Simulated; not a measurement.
# Pulling apart: C2, between Cu (111) faces with pyramids, part 6 of 6

Aim: conductance and force as the electrodes are drawn apart.

DFT PBE, plane waves, PAW; relaxation of a junction, electrodes held but for their tips (the session's first sound run).

So far, conductance (G₀): step 3 (the open system, displacement 0 Å) 0.329; step 5 (displacement 0.3 Å) 0.355; step 7 (displacement 0.6 Å) 0.363; step 9 (displacement 0.9 Å) 0.352; step 11 (displacement 1.3 Å) 0.287.

## Step 14: Transmission between the leads, displacement 1.8 Å

This step: DFT PBE, plane waves, PAW; transmission of a junction between electrodes.

The transmission is computed for this geometry in the same way.

input.yaml

```yaml
crystal:
  lattice:
    - [7.7003928471, 0.0, 0.0]
    - [3.8501964236, 6.6687358247, 0.0]
    - [0.0, 0.0, 25.5706238876]
  atoms:
    - { symbol: Cu, position: [0.722222222, 0.722222222, -2.0e-10] }
    - { symbol: Cu, position: [0.722222222, 0.055555556, -2.0e-10] }
    - { symbol: Cu, position: [0.722222222, 0.388888889, -2.0e-10] }
    - { symbol: Cu, position: [0.055555556, 0.722222222, -2.0e-10] }
    - { symbol: Cu, position: [0.0555555557, 0.0555555557, -2.0e-10] }
    - { symbol: Cu, position: [0.0555555557, 0.3888888887, -2.0e-10] }
    - { symbol: Cu, position: [0.388888889, 0.722222222, -2.0e-10] }
    - { symbol: Cu, position: [0.3888888887, 0.0555555557, -2.0e-10] }
    - { symbol: Cu, position: [0.388888889, 0.388888889, -2.0e-10] }
    - { symbol: Cu, position: [0.8333333333, 0.8333333333, 0.0819605143] }
    - { symbol: Cu, position: [0.833333333, 0.166666667, 0.0819605143] }
    - { symbol: Cu, position: [0.833333333, 0.5, 0.0819605143] }
    - { symbol: Cu, position: [0.166666667, 0.833333333, 0.0819605143] }
    - { symbol: Cu, position: [0.1666666667, 0.1666666667, 0.0819605143] }
    - { symbol: Cu, position: [0.166666667, 0.5, 0.0819605143] }
    - { symbol: Cu, position: [0.5, 0.833333333, 0.0819605143] }
    - { symbol: Cu, position: [0.5, 0.166666667, 0.0819605143] }
    - { symbol: Cu, position: [0.5, 0.5, 0.0819605143] }
    - { symbol: Cu, position: [0.9444444443, 0.9444444443, 0.1639210278] }
    - { symbol: Cu, position: [0.944444444, 0.277777778, 0.1639210278] }
    - { symbol: Cu, position: [0.9444444443, 0.6111111113, 0.1639210278] }
    - { symbol: Cu, position: [0.277777778, 0.944444444, 0.1639210278] }
    - { symbol: Cu, position: [0.277777778, 0.277777778, 0.1639210278] }
    - { symbol: Cu, position: [0.277777778, 0.611111111, 0.1639210278] }
    - { symbol: Cu, position: [0.6111111113, 0.9444444443, 0.1639210278] }
    - { symbol: Cu, position: [0.611111111, 0.277777778, 0.1639210278] }
    - { symbol: Cu, position: [0.611111111, 0.611111111, 0.1639210278] }
    - { symbol: Cu, position: [0.3941238365, 0.3941238365, 0.2434508576] }
    - { symbol: Cu, position: [0.711752327, 0.3941238365, 0.2434508576] }
    - { symbol: Cu, position: [0.3941238365, 0.711752327, 0.2434508576] }
    - { symbol: Cu, position: [0.5, 0.5, 0.3615882623] }
    - { symbol: C, position: [0.5, 0.5, 0.4343379789] }
    - { symbol: C, position: [0.5, 0.5, 0.4837015067] }
    - { symbol: Cu, position: [0.5, 0.5, 0.5564512233] }
    - { symbol: Cu, position: [0.6058761635, 0.6058761635, 0.674588628] }
    - { symbol: Cu, position: [0.288247673, 0.6058761635, 0.674588628] }
    - { symbol: Cu, position: [0.6058761635, 0.288247673, 0.674588628] }
    - { symbol: Cu, position: [0.388888889, 0.388888889, 0.7541184578] }
    - { symbol: Cu, position: [0.388888889, 0.722222222, 0.7541184578] }
    - { symbol: Cu, position: [0.3888888887, 0.0555555557, 0.7541184578] }
    - { symbol: Cu, position: [0.722222222, 0.388888889, 0.7541184578] }
    - { symbol: Cu, position: [0.722222222, 0.722222222, 0.7541184578] }
    - { symbol: Cu, position: [0.722222222, 0.055555556, 0.7541184578] }
    - { symbol: Cu, position: [0.0555555557, 0.3888888887, 0.7541184578] }
    - { symbol: Cu, position: [0.055555556, 0.722222222, 0.7541184578] }
    - { symbol: Cu, position: [0.0555555557, 0.0555555557, 0.7541184578] }
    - { symbol: Cu, position: [0.5, 0.5, 0.8360789713] }
    - { symbol: Cu, position: [0.5, 0.833333333, 0.8360789713] }
    - { symbol: Cu, position: [0.5, 0.166666667, 0.8360789713] }
    - { symbol: Cu, position: [0.833333333, 0.5, 0.8360789713] }
    - { symbol: Cu, position: [0.8333333333, 0.8333333333, 0.8360789713] }
    - { symbol: Cu, position: [0.833333333, 0.166666667, 0.8360789713] }
    - { symbol: Cu, position: [0.166666667, 0.5, 0.8360789713] }
    - { symbol: Cu, position: [0.166666667, 0.833333333, 0.8360789713] }
    - { symbol: Cu, position: [0.1666666667, 0.1666666667, 0.8360789713] }
    - { symbol: Cu, position: [0.611111111, 0.611111111, 0.9180394858] }
    - { symbol: Cu, position: [0.6111111113, 0.9444444443, 0.9180394858] }
    - { symbol: Cu, position: [0.611111111, 0.277777778, 0.9180394858] }
    - { symbol: Cu, position: [0.9444444443, 0.6111111113, 0.9180394858] }
    - { symbol: Cu, position: [0.9444444443, 0.9444444443, 0.9180394858] }
    - { symbol: Cu, position: [0.944444444, 0.277777778, 0.9180394858] }
    - { symbol: Cu, position: [0.277777778, 0.611111111, 0.9180394858] }
    - { symbol: Cu, position: [0.277777778, 0.944444444, 0.9180394858] }
    - { symbol: Cu, position: [0.277777778, 0.277777778, 0.9180394858] }
kpoints:
  mp_grid: { grid: [4, 4, 1] }
scf:
  occupations: { method: fermi_dirac, width: 0.1 }
hamiltonian:
  xc: pbe
output:
  transmission:
    leads: [[55, 0]]
    e_range: [-0.42, 0.42]
    de: 0.035
    kmesh: [4, 4]
  write_potential: true
  write_density: true
  volumetric_format: npy
```

Run with:

```console
$ dft run input.yaml --threads 16 --pin off --max-ram 61440MiB --backend cuda --events-out ev --progress --plain --runs-dir out --max-vram 78GiB
```

Numbers of over 12 decimals in the logs are rounded to 6 here.

Output:

```text
[...]
Crystal: 64 atoms, lattice volume = 1313.100 Å³
Basis set: ecut = 420 eV, 25591 PW (Γ)
Bands: 712, of which v1, the nominal top of the filled ones, is band 593 counted from 1 (592 counted from 0)
Symmetry: 12 space group operations
[...]
k-points: 4 of 16
[...]
transmission: 128 of 128 steps passed
[...]
SCF converged after 15 iterations
[...]
--- Transmission ---
  basis      : 451 plane waves across, 32 finite elements along
  points     : 4, standing for a mesh of 4 x 4
  on the GPU : 4 of these points
[...]
filled         : 15.4 meV over the level at which it is neutral
    channels       : 7.312500e0 a spin
[...]
junction   : crystal 0 to crystal 0, -0.35 to 23.12 Å
    transmission   : 1.575762e-1 a spin
[...]
resistance     : 3.8601e-2 Ω µm² beyond half of each lead's own
```

Wall time 37 s (1 × NVIDIA GB200 with 16 threads of Arm Neoverse V2, shared host); peak memory 4.9 GiB; 3.9 min of CPU time.

Table of transmission, one spin by energy, zero at the Fermi level:

```csv
energy (eV),"transmission, one spin"
-0.420,0.117
-0.385,0.113
-0.315,0.221
-0.280,1.02
-0.210,0.217
-0.175,0.145
-0.140,0.124
-0.070,0.122
-0.035,0.134
0.000,0.158
0.035,0.197
0.070,0.242
0.140,0.278
0.175,0.263
0.210,0.236
0.280,0.175
0.315,0.149
0.385,0.113
0.420,0.101
```

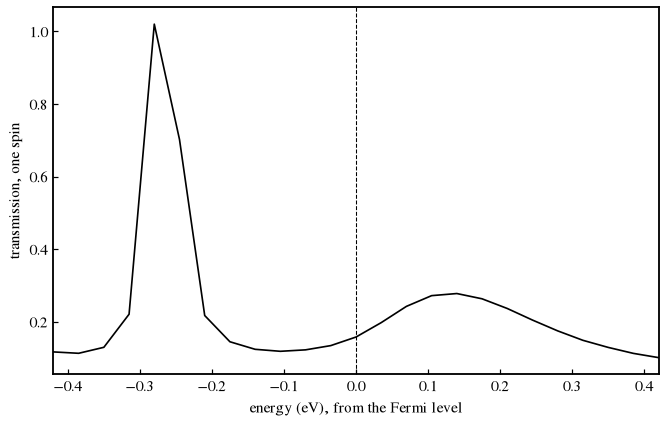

Transmission, one spin against energy.

The conductance is 0.168 G₀. The conductance is 0.58 times that of the last run that gave one. The lead's Hamiltonian steps by 32.2 meV, which the program calls too much for a lead. The largest term of the program's error estimate is 86 %, from the k-mesh.

## Step 15: Comparing the runs

Times are for 1 × NVIDIA GB200 with 16 threads of Arm Neoverse V2, shared host. The series side by side:

```csv
no.,displacement (Å),conductance at 300 K (G₀),time,memory (GiB)
1,0,0.3290,38 s,4.9
2,0.3,0.3552,31 s,5.1
3,0.6,0.3628,40 s,4.9
4,0.9,0.3515,48 s,5.0
5,1.3,0.2871,37 s,5.0
6,1.8,0.1678,37 s,4.9
```

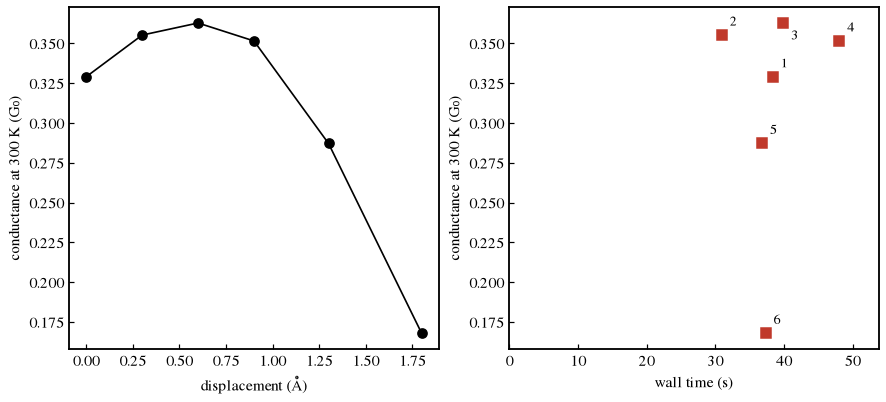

The series as plots; the last panel sets the first result against cost, with the runs numbered as in the table.

The runs together. Table of transmission by energy, zero at the Fermi level:

```csv
energy (eV),0,0.3,0.6,0.9,1.3,1.8
-0.385,0.902,2.03,1.21,0.513,0.246,0.113
-0.350,0.606,1.13,2.15,1.03,0.347,0.129
-0.315,0.458,0.676,1.24,2.13,0.800,0.221
-0.210,0.292,0.323,0.352,0.373,0.363,0.217
-0.105,0.237,0.242,0.238,0.224,0.183,0.118
0.000,0.334,0.366,0.378,0.367,0.290,0.158
0.070,0.384,0.405,0.406,0.398,0.361,0.242
0.105,0.375,0.385,0.384,0.371,0.349,0.272
0.210,0.295,0.273,0.248,0.228,0.223,0.236
0.315,0.212,0.183,0.160,0.142,0.134,0.149
0.385,0.174,0.149,0.129,0.115,0.106,0.113
```

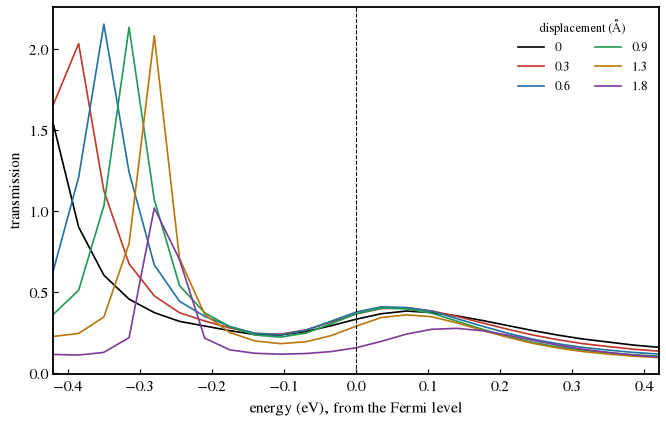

Transmission, plotted against energy.

## Step 16: Results

```yaml
conductance_at_0_a: 0.329 G₀
conductance_at_0p3_a: 0.355 G₀
conductance_at_0p6_a: 0.363 G₀
conductance_at_0p9_a: 0.352 G₀
conductance_at_1p3_a: 0.287 G₀
conductance_at_1p8_a: 0.168 G₀
largest_mean_force_between_two_steps_from_the_relaxed_energies: 2.37 nN
```

In words: Along the trace the conductance goes from 0.329 G₀ to 0.168 G₀, with a maximum of 0.363 G₀ on the way. The mean force, from the relaxations' energies at zero smearing, peaks at 2.37 nN between 0.9 and 1.3 Å, and it has not fallen to half of that by the last step, so the contact still bears load. From the first step to the last, the distance that grows most is that between a tip atom and the electrode behind it, from 2.55 to 3.33 Å. Only 10 atoms are free, and every relaxation keeps 12 symmetry operations or more, which bars some slips and sideways moves. On the relaxations' thin mesh such forces are good to some tenths of a nN. Each step is relaxed from the one before without thermal motion; a real trace also samples thermal rearrangements. Transport is coherent and elastic here: the atoms are frozen, so scattering by vibrations plays no part. In 6 runs the program finds the step of the lead's Hamiltonian too large, so longer leads may change the transmission. One term of the program's error estimate for a conductance, of a junction or of the perfect wire, reaches 86 % in this session.

[Logs are printed without paths, hosts, clocks, repeated set-up lines and the standing remarks that a program may print on its own settings, such as how far it seeks lower states.]

[Hosts, paths, dates, database ids (printed as entryN), source tags and the programs' standing remarks are cut or masked in the printed files.]
